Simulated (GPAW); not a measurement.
# Run report: CH$_{3}$ClSi, property calculation

The run: property calculation of CH$_{3}$ClSi. Method and program: optPBE-vdW/dzp, scalar-relativistic datasets (GPAW 26.7.0).

The geometry comes from this level: PBE0-D4/def2-TZVP.

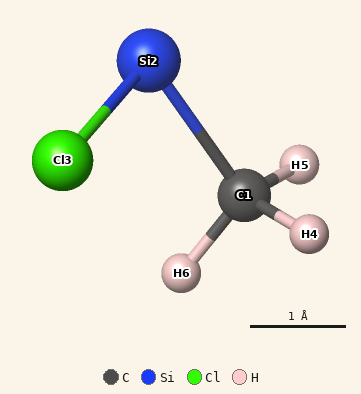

Figure 1. The structure as given in the input (ball-and-stick view, seen at a tilt; atoms are numbered from 1 in the order of the input). Bond lengths as drawn: Cl–Si 2.09 Å, C–H 1.09 to 1.10 Å and C–Si 1.89 Å.

Input file (mol_sp.py):
```python
import numpy as np
from ase.io import read, write
from ase.units import Bohr, Debye
from gpaw import GPAW
from gpaw.utilities.adjust_cell import adjust_cell

# Structure
atoms = read("mol.xyz")
adjust_cell(atoms, 5.0, h=0.2)

# Ground state
gpaw_calc = GPAW(mode="lcao",
                 nbands=-1,
                 h=0.2,
                 convergence={"density": 0.01, "eigenstates": 0.0001, "energy": 0.01},
                 basis="dzp",
                 xc={"name": "optPBE-vdW", "backend": "libvdwxc"},
                 maxiter=60,
                 txt="-")
atoms.calc = gpaw_calc

energy = atoms.get_potential_energy()
print(f"Energy = {energy:.5f} eV")
forces = atoms.get_forces()
print("Forces (eV/Ang)")
for symbol, f in zip(atoms.symbols, forces):
    print(f'{symbol:2} {f[0]:9.4f} {f[1]:9.4f} {f[2]:9.4f}')
dipole = atoms.get_dipole_moment() / Debye
print(f"Dipole = {np.linalg.norm(dipole):.3f} D")
homo, lumo = gpaw_calc.get_homo_lumo()
print(f"HOMO: {homo:.3f} eV")
print(f"LUMO = {lumo:.3f} eV")
print(f"Gap                     {lumo - homo:.3f} eV")
write("density.cube", atoms, data=gpaw_calc.get_all_electron_density(gridrefinement=2) * Bohr**3)
```

File mol.xyz:
```
6

C     -0.420900     0.376200    -0.177100
Si     0.228200    -0.642100     1.273100
Cl     1.857700    -1.533900     0.308500
H      0.353800     1.065800    -0.531400
H     -1.308700     0.949900     0.100100
H     -0.668100    -0.280000    -1.019400
```

Run on 1 thread of Arm Neoverse V2, 24 GiB of memory available, shared host.

Run as:
```bash
python3 -u mol_sp.py | tee mol_sp.out
```

Log:
```
__  _  _
 | _ |_)|_||  |
 |__||  | ||/\| - 26.7.0

units:  Angstrom and eV
cores:  1
OpenMP: False

Versions:
  Python: 3.12.14
  ASE:    3.29.0
  Numpy:  2.5.5
  Scipy:  1.18.1
  Libxc:  7.0.0

        _gpaw.cpython-312-aarch64-linux-gnu.so

Input parameters:
  mode=LCAO(),
  basis={'default': 'dzp'},
  convergence={'density': 0.01, 'eigenstates': 0.0001, 'energy': 0.01},
  h=0.2,
  maxiter=60,
  nbands=-1,
  xc=XC(name='optPBE-vdW', backend='libvdwxc')
         .--------------------------------.
        /|                                |
       / |                                |
      /  |                                |
     /   |                                |
    /    |                                |
   /     |                                |
  /      |                                |
 *       |                                |
 |       |                                |
 |       |                                |
 |       |        H  Si                   |
 |       |          C  H                  |
 |       |         H     Cl               |
 |       |                                |
 |       |                                |
 |       .--------------------------------.
 |      /                                /
 |     /                                /
 |    /                                /
 |   /                                /
 |  /                                /
 | /                                /
 |/                                /
 *--------------------------------*

Atoms  # Å, Bohr magnetons
|   | symbol |        x |        y |        z |    initial magnetic moments |
|---|--------|----------|----------|----------|-----------------------------|
| 0 |      C | 6.104600 | 7.010250 | 6.096050 | ( 0.0000,  0.0000,  0.0000) |
| 1 |     Si | 6.753700 | 5.991950 | 7.546250 | ( 0.0000,  0.0000,  0.0000) |
| 2 |     Cl | 8.383200 | 5.100150 | 6.581650 | ( 0.0000,  0.0000,  0.0000) |
| 3 |      H | 6.879300 | 7.699850 | 5.741750 | ( 0.0000,  0.0000,  0.0000) |
| 4 |      H | 5.216800 | 7.583950 | 6.373250 | ( 0.0000,  0.0000,  0.0000) |
| 5 |      H | 5.857400 | 6.354050 | 5.253750 | ( 0.0000,  0.0000,  0.0000) |

Unit cell  # Å
| periodic |         x |         y |         z |   lengths |    angles |
|----------|-----------|-----------|-----------|-----------|-----------|
|       no | 13.600000 |  0.000000 |  0.000000 | 13.600000 | 90.000000 |
|       no |  0.000000 | 12.800000 |  0.000000 | 12.800000 | 90.000000 |
|       no |  0.000000 |  0.000000 | 12.800000 | 12.800000 | 90.000000 |

Number of symmetries: 1
Symmetry operations  # r_c * U_cc + t_c -> r_c
|   | kind |            matrix            |
|---|------|------------------------------|
| 0 |  E   |  1, 0, 0,  0, 1, 0,  0, 0, 1 |

BZ-sampling:
  Number of BZ points: 1
  Number of IBZ points: 1

  Monkhorst-Pack size: [1, 1, 1]
  Monkhorst-Pack shift: [0, 0, 0]

K-points  # in reciprocal-cell coordinates
|   |                                coordinates |     weight |
|---|--------------------------------------------|------------|
| 0 | (  0.00000000,   0.00000000,   0.00000000) | 1.00000000 |

basis functions: 54
Spin-components: 1 (collinear spins)
Bands:           10
Projectors:      24
Spin-degeneracy: 2
Datatype:        <class 'float'>

  Storage: CPU
  Wave functions: 4_320 bytes (4_320 per core)

Parallelization:
  kpt:    1
  domain: 1
  band:   1

Density:
  Valence electrons: 18.0
  Components: 1
  Grid points: [68 64 64]
  Charge: 0.0  # |e|

Potential:
  Grid points: [68 64 64]

species:
  C:
    name:    Carbon
    Z:       6.0
    valence: 4
    core:    2
    charge:  0.0  # [|e|]
    file:    C.PBE.gz
    compensation charges:
      type: gauss
      rc: 0.20  # [Å]
      lmax: 2
    cutoffs:
      filter: 1.14  # [Å]
      core: 1.14  # [Å]
    projectors
    | kind |    occ | energy [eV] | rcut [Å] |
    |------|--------|-------------|----------|
    |   2s |  2.000 |     -13.751 |    0.635 |
    |   2p |  2.000 |      -5.284 |    0.635 |
    |    s |        |      13.461 |    0.635 |
    |    p |        |      21.927 |    0.635 |
    |    d |        |       0.000 |    0.635 |

    LCAO basis set for C:
      Name: dzp
      File: C.dzp.basis.gz
      Number of radial functions: 5
      Number of spherical harmonics: 13
        l=0, rc=5.5469 Bohr: 2s-sz confined orbital
        l=1, rc=6.6719 Bohr: 2p-sz confined orbital
        l=0, rc=3.0312 Bohr: 2s-dz split-valence wave
        l=1, rc=3.7500 Bohr: 2p-dz split-valence wave
        l=2, rc=6.6719 Bohr: d-type Gaussian polarization
      Number of RI-basis functions 0

  Si:
    name:    Silicon
    Z:       14.0
    valence: 4
    core:    10
    charge:  0.0  # [|e|]
    file:    Si.PBE.gz
    compensation charges:
      type: gauss
      rc: 0.33  # [Å]
      lmax: 2
    cutoffs:
      filter: 1.86  # [Å]
      core: 2.06  # [Å]
    projectors
    | kind |    occ | energy [eV] | rcut [Å] |
    |------|--------|-------------|----------|
    |   3s |  2.000 |     -10.812 |    1.058 |
    |   3p |  2.000 |      -4.081 |    1.058 |
    |    s |        |      16.399 |    1.058 |
    |    p |        |      23.130 |    1.058 |
    |    d |        |       0.000 |    1.058 |

    LCAO basis set for Si:
      Name: dzp
      File: Si.dzp.basis.gz
      Number of radial functions: 5
      Number of spherical harmonics: 13
        l=0, rc=6.8594 Bohr: 3s-sz confined orbital
        l=1, rc=9.0625 Bohr: 3p-sz confined orbital
        l=0, rc=3.8906 Bohr: 3s-dz split-valence wave
        l=1, rc=5.2344 Bohr: 3p-dz split-valence wave
        l=2, rc=9.0625 Bohr: d-type Gaussian polarization
      Number of RI-basis functions 0

  Cl:
    name:    Chlorine
    Z:       17.0
    valence: 7
    core:    10
    charge:  0.0  # [|e|]
    file:    Cl.PBE.gz
    compensation charges:
      type: gauss
      rc: 0.25  # [Å]
      lmax: 2
    cutoffs:
      filter: 1.40  # [Å]
      core: 1.49  # [Å]
    projectors
    | kind |    occ | energy [eV] | rcut [Å] |
    |------|--------|-------------|----------|
    |   3s |  2.000 |     -20.689 |    0.794 |
    |   3p |  5.000 |      -8.594 |    0.794 |
    |    s |        |       6.523 |    0.794 |
    |    p |        |      18.617 |    0.794 |
    |    d |        |       0.000 |    0.794 |

    LCAO basis set for Cl:
      Name: dzp
      File: Cl.dzp.basis.gz
      Number of radial functions: 5
      Number of spherical harmonics: 13
        l=0, rc=5.1719 Bohr: 3s-sz confined orbital
        l=1, rc=6.2656 Bohr: 3p-sz confined orbital
        l=0, rc=2.8281 Bohr: 3s-dz split-valence wave
        l=1, rc=3.5156 Bohr: 3p-dz split-valence wave
        l=2, rc=6.2656 Bohr: d-type Gaussian polarization
      Number of RI-basis functions 0

  H:
    name:    Hydrogen
    Z:       1.0
    valence: 1
    core:    0
    charge:  0.0  # [|e|]
    file:    H.PBE.gz
    compensation charges:
      type: gauss
      rc: 0.15  # [Å]
      lmax: 2
    cutoffs:
      filter: 0.85  # [Å]
      core: 0.53  # [Å]
    projectors
    | kind |    occ | energy [eV] | rcut [Å] |
    |------|--------|-------------|----------|
    |   1s |  1.000 |      -6.494 |    0.476 |
    |    s |        |      20.717 |    0.476 |
    |    p |        |       0.000 |    0.476 |

    LCAO basis set for H:
      Name: dzp
      File: H.dzp.basis.gz
      Number of radial functions: 3
      Number of spherical harmonics: 5
        l=0, rc=6.4219 Bohr: 1s-sz confined orbital
        l=0, rc=3.6094 Bohr: 1s-dz split-valence wave
        l=1, rc=6.4219 Bohr: p-type Gaussian polarization
      Number of RI-basis functions 0

Reference energy: -21506.392248  # eV

eigensolver:
  <gpaw.new.lcao.eigensolver.LCAOEigensolver object at 0xea4df3b551f0>
density mixing:
  MSR1-Mixer
  Pratt-step length: 0.05
  Maximum mixing coefficient: 0.75
  Old densities: 10
  SVD Regularization: 0.005
  Good broyden scale: 1.0
  Trust region scale: 1.0
  Backstep threshold: 4.0
  History deletion threshold: 6.0
  Fourier metric: weight=20.0, sigma=0.015

occupation numbers:
  # Zero width

FastPoissonSolver using
    Stencil: 6*3+1=19 point O(h^6) finite-difference Laplacian
    FFT axes: []
    FST axes: [np.int64(1), np.int64(2), np.int64(0)]

xc functional:
  name: vdW-optPBE with libvdwxc
  Mode: serial
  Semilocal: GGA_X_OPTPBE_VDW+LDA_C_PW with 2 nearest neighbor stencil
  Corresponding non-local functional: vdW-DF
  Local blocksize: 136 x 128 x 128
  PAW datasets: PBE
interpolation: tri-quintic # 5. degree polynomial

         .--------------------------------.
        /|                                |
       / |                                |
      /  |                                |
     /   |                                |
    /    |                                |
   /     |                                |
  /      |                                |
 *       |                                |
 |       |                                |
 |       |                                |
 |       |        H  Si                   |
 |       |          C  H                  |
 |       |         H     Cl               |
 |       |                                |
 |       |                                |
 |       .--------------------------------.
 |      /                                /
 |     /                                /
 |    /                                /
 |   /                                /
 |  /                                /
 | /                                /
 |/                                /
 *--------------------------------*

Atoms  # Å, Bohr magnetons
|   | symbol |        x |        y |        z |    initial magnetic moments |
|---|--------|----------|----------|----------|-----------------------------|
| 0 |      C | 6.104600 | 7.010250 | 6.096050 | ( 0.0000,  0.0000,  0.0000) |
| 1 |     Si | 6.753700 | 5.991950 | 7.546250 | ( 0.0000,  0.0000,  0.0000) |
| 2 |     Cl | 8.383200 | 5.100150 | 6.581650 | ( 0.0000,  0.0000,  0.0000) |
| 3 |      H | 6.879300 | 7.699850 | 5.741750 | ( 0.0000,  0.0000,  0.0000) |
| 4 |      H | 5.216800 | 7.583950 | 6.373250 | ( 0.0000,  0.0000,  0.0000) |
| 5 |      H | 5.857400 | 6.354050 | 5.253750 | ( 0.0000,  0.0000,  0.0000) |

Unit cell  # Å
| periodic |         x |         y |         z |   lengths |    angles |
|----------|-----------|-----------|-----------|-----------|-----------|
|       no | 13.600000 |  0.000000 |  0.000000 | 13.600000 | 90.000000 |
|       no |  0.000000 | 12.800000 |  0.000000 | 12.800000 | 90.000000 |
|       no |  0.000000 |  0.000000 | 12.800000 | 12.800000 | 90.000000 |

Number of symmetries: 1
Symmetry operations  # r_c * U_cc + t_c -> r_c
|   | kind |            matrix            |
|---|------|------------------------------|
| 0 |  E   |  1, 0, 0,  0, 1, 0,  0, 0, 1 |

BZ-sampling:
  Number of BZ points: 1
  Number of IBZ points: 1

  Monkhorst-Pack size: [1, 1, 1]
  Monkhorst-Pack shift: [0, 0, 0]

K-points  # in reciprocal-cell coordinates
|   |                                coordinates |     weight |
|---|--------------------------------------------|------------|
| 0 | (  0.00000000,   0.00000000,   0.00000000) | 1.00000000 |

basis functions: 54
Spin-components: 1 (collinear spins)
Bands:           10
Projectors:      24
Spin-degeneracy: 2
Datatype:        <class 'float'>

  Storage: CPU
  Wave functions: 4_320 bytes (4_320 per core)

Parallelization:
  kpt:    1
  domain: 1
  band:   1

Density:
  Valence electrons: 18.0
  Components: 1
  Grid points: [68 64 64]
  Charge: 0.0  # |e|

Potential:
  Grid points: [68 64 64]

species:
  C:
    name:    Carbon
    Z:       6.0
    valence: 4
    core:    2
    charge:  0.0  # [|e|]
    file:    C.PBE.gz
    compensation charges:
      type: gauss
      rc: 0.20  # [Å]
      lmax: 2
    cutoffs:
      filter: 1.14  # [Å]
      core: 1.14  # [Å]
    projectors
    | kind |    occ | energy [eV] | rcut [Å] |
    |------|--------|-------------|----------|
    |   2s |  2.000 |     -13.751 |    0.635 |
    |   2p |  2.000 |      -5.284 |    0.635 |
    |    s |        |      13.461 |    0.635 |
    |    p |        |      21.927 |    0.635 |
    |    d |        |       0.000 |    0.635 |

    LCAO basis set for C:
      Name: dzp
      File: C.dzp.basis.gz
      Number of radial functions: 5
      Number of spherical harmonics: 13
        l=0, rc=5.5469 Bohr: 2s-sz confined orbital
        l=1, rc=6.6719 Bohr: 2p-sz confined orbital
        l=0, rc=3.0312 Bohr: 2s-dz split-valence wave
        l=1, rc=3.7500 Bohr: 2p-dz split-valence wave
        l=2, rc=6.6719 Bohr: d-type Gaussian polarization
      Number of RI-basis functions 0

  Si:
    name:    Silicon
    Z:       14.0
    valence: 4
    core:    10
    charge:  0.0  # [|e|]
    file:    Si.PBE.gz
    compensation charges:
      type: gauss
      rc: 0.33  # [Å]
      lmax: 2
    cutoffs:
      filter: 1.86  # [Å]
      core: 2.06  # [Å]
    projectors
    | kind |    occ | energy [eV] | rcut [Å] |
    |------|--------|-------------|----------|
    |   3s |  2.000 |     -10.812 |    1.058 |
    |   3p |  2.000 |      -4.081 |    1.058 |
    |    s |        |      16.399 |    1.058 |
    |    p |        |      23.130 |    1.058 |
    |    d |        |       0.000 |    1.058 |

    LCAO basis set for Si:
      Name: dzp
      File: Si.dzp.basis.gz
      Number of radial functions: 5
      Number of spherical harmonics: 13
        l=0, rc=6.8594 Bohr: 3s-sz confined orbital
        l=1, rc=9.0625 Bohr: 3p-sz confined orbital
        l=0, rc=3.8906 Bohr: 3s-dz split-valence wave
        l=1, rc=5.2344 Bohr: 3p-dz split-valence wave
        l=2, rc=9.0625 Bohr: d-type Gaussian polarization
      Number of RI-basis functions 0

  Cl:
    name:    Chlorine
    Z:       17.0
    valence: 7
    core:    10
    charge:  0.0  # [|e|]
    file:    Cl.PBE.gz
    compensation charges:
      type: gauss
      rc: 0.25  # [Å]
      lmax: 2
    cutoffs:
      filter: 1.40  # [Å]
      core: 1.49  # [Å]
    projectors
    | kind |    occ | energy [eV] | rcut [Å] |
    |------|--------|-------------|----------|
    |   3s |  2.000 |     -20.689 |    0.794 |
    |   3p |  5.000 |      -8.594 |    0.794 |
    |    s |        |       6.523 |    0.794 |
    |    p |        |      18.617 |    0.794 |
    |    d |        |       0.000 |    0.794 |

    LCAO basis set for Cl:
      Name: dzp
      File: Cl.dzp.basis.gz
      Number of radial functions: 5
      Number of spherical harmonics: 13
        l=0, rc=5.1719 Bohr: 3s-sz confined orbital
        l=1, rc=6.2656 Bohr: 3p-sz confined orbital
        l=0, rc=2.8281 Bohr: 3s-dz split-valence wave
        l=1, rc=3.5156 Bohr: 3p-dz split-valence wave
        l=2, rc=6.2656 Bohr: d-type Gaussian polarization
      Number of RI-basis functions 0

  H:
    name:    Hydrogen
    Z:       1.0
    valence: 1
    core:    0
    charge:  0.0  # [|e|]
    file:    H.PBE.gz
    compensation charges:
      type: gauss
      rc: 0.15  # [Å]
      lmax: 2
    cutoffs:
      filter: 0.85  # [Å]
      core: 0.53  # [Å]
    projectors
    | kind |    occ | energy [eV] | rcut [Å] |
    |------|--------|-------------|----------|
    |   1s |  1.000 |      -6.494 |    0.476 |
    |    s |        |      20.717 |    0.476 |
    |    p |        |       0.000 |    0.476 |

    LCAO basis set for H:
      Name: dzp
      File: H.dzp.basis.gz
      Number of radial functions: 3
      Number of spherical harmonics: 5
        l=0, rc=6.4219 Bohr: 1s-sz confined orbital
        l=0, rc=3.6094 Bohr: 1s-dz split-valence wave
        l=1, rc=6.4219 Bohr: p-type Gaussian polarization
      Number of RI-basis functions 0

Reference energy: -21506.392248  # eV

eigensolver:
  <gpaw.new.lcao.eigensolver.LCAOEigensolver object at 0xea4df19e6600>
density mixing:
  MSR1-Mixer
  Pratt-step length: 0.05
  Maximum mixing coefficient: 0.75
  Old densities: 10
  SVD Regularization: 0.005
  Good broyden scale: 1.0
  Trust region scale: 1.0
  Backstep threshold: 4.0
  History deletion threshold: 6.0
  Fourier metric: weight=20.0, sigma=0.015

occupation numbers:
  # Zero width

FastPoissonSolver using
    Stencil: 6*3+1=19 point O(h^6) finite-difference Laplacian
    FFT axes: []
    FST axes: [np.int64(1), np.int64(2), np.int64(0)]

xc functional:
  name: vdW-optPBE with libvdwxc
  Mode: serial
  Semilocal: GGA_X_OPTPBE_VDW+LDA_C_PW with 2 nearest neighbor stencil
  Corresponding non-local functional: vdW-DF
  Local blocksize: 136 x 128 x 128
  PAW datasets: PBE
interpolation: tri-quintic # 5. degree polynomial

Initialization done in: 7.509 s

convergence criteria:
- Maximum integral of absolute [dens]ity change: 0.01 electrons / valence electron
- Maximum integral of absolute [eigenst]ate change: 0.0001 eV^2 / valence electron
- Maximum [total energy] change in last 3 cyles: 0.01 eV / valence electron
maximum number of iterations: 60

SCF iterations
|iter     |     time |      energy | eigst |  dens |
|---------|----------|-------------|-------|-------|
|iter:   1| 00:00:08 |  -47.219309 |      c|       |
|iter:   2| 00:00:10 |  -46.781879 |      c| -0.76 |
|iter:   3| 00:00:13 |  -45.178850 |      c| -0.80 |
|iter:   4| 00:00:15 |  -45.160604 |      c| -1.41 |
|iter:   5| 00:00:18 |  -45.157918c|      c| -1.86 |
|iter:   6| 00:00:20 |  -45.157925c|      c| -2.70c|

Converged in 6 steps
SCF loop duration: 12.046 s (2.008 s/step)
Energy contributions relative to reference atoms: (reference = -21506.392248)

Energy contributions:
  Kinetic:          31.994303
  Coulomb:         -32.793471
  Zero:              0.249096
  External:          0.000000
  Xc:              -44.607853
  Entropy:           0.000000
  Spinorbit:         0.000000
  ----------------------------
  Free energy:     -45.157925
  Extrapolated:    -45.157925

dipole moment: (-0.198126, 0.191228, -0.111624)  # |e|*Ang

Fermi level: -4.289
Eigenvalues  # (at kpt = [0.000, 0.000, 0.000])
| band index |      eig [eV] | occ [0-2] |
|------------|---------------|-----------|
|          0 |       -20.253 |     2.000 |
|          1 |       -17.448 |     2.000 |
|          2 |       -11.707 |     2.000 |
|          3 |       -10.252 |     2.000 |
|          4 |       -10.180 |     2.000 |
|          5 |        -8.636 |     2.000 |
|          6 |        -7.927 |     2.000 |
|          7 |        -7.577 |     2.000 |
|          8 |        -5.408 |     2.000 |
|          9 |        -3.170 |     0.000 |

Gap: 2.239 eV
Transition (v -> c):
  (s=0, k=0, n=8, [0.00, 0.00, 0.00]) -> (s=0, k=0, n=9, [0.00, 0.00, 0.00])
No difference between direct/indirect transitions
vacuum-level: 0.000  # V
Energy = -45.15792 eV

Forces  # eV/Ang
|        x |        y |        z |
|----------|----------|----------|
|  0.09913 | -0.14157 |  0.19610 |  # C    0
| -0.43386 |  0.03186 |  0.82826 |  # Si   1
|  0.61307 | -0.33362 | -0.38002 |  # Cl   2
|  0.51102 |  0.46511 | -0.23477 |  # H    3
| -0.62004 |  0.40715 |  0.19251 |  # H    4
| -0.16534 | -0.43646 | -0.55916 |  # H    5

Force computation time: 0.141  # s
Forces (eV/Ang)
C     0.0991   -0.1416    0.1961
Si   -0.4339    0.0319    0.8283
Cl    0.6131   -0.3336   -0.3800
H     0.5110    0.4651   -0.2348
H    -0.6200    0.4071    0.1925
H    -0.1653   -0.4365   -0.5592
Dipole = 1.427 D
HOMO: -5.408 eV
LUMO = -3.170 eV
Gap                     2.239 eV
```

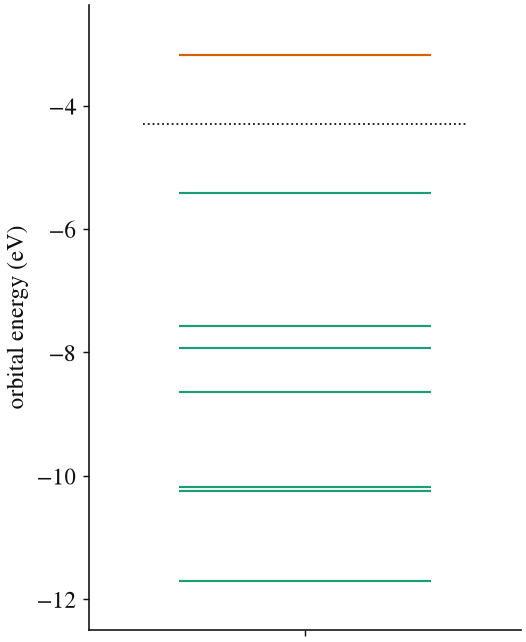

Figure 2. Orbital energies near the frontier; the dotted line parts filled from empty levels, and levels within 0.02 eV of each other stand side by side. Highest filled −5.41 eV, lowest empty −3.17 eV, 2.24 eV apart.

Key numbers:

- outcome: converged
- energy relative to the program's reference atoms: −45.1579 eV
- basis functions: 54
- largest force: 0.936 eV/Å
- HOMO: −5.41 eV
- LUMO: −3.17 eV
- dipole moment: 1.43 D
- wall time: 21 s
- peak memory: 1.5 GiB

Settings noted for this run: conv set to {"density": 0.01, "eigenstates": 0.0001, "energy": 0.01}; nbands set to -1.
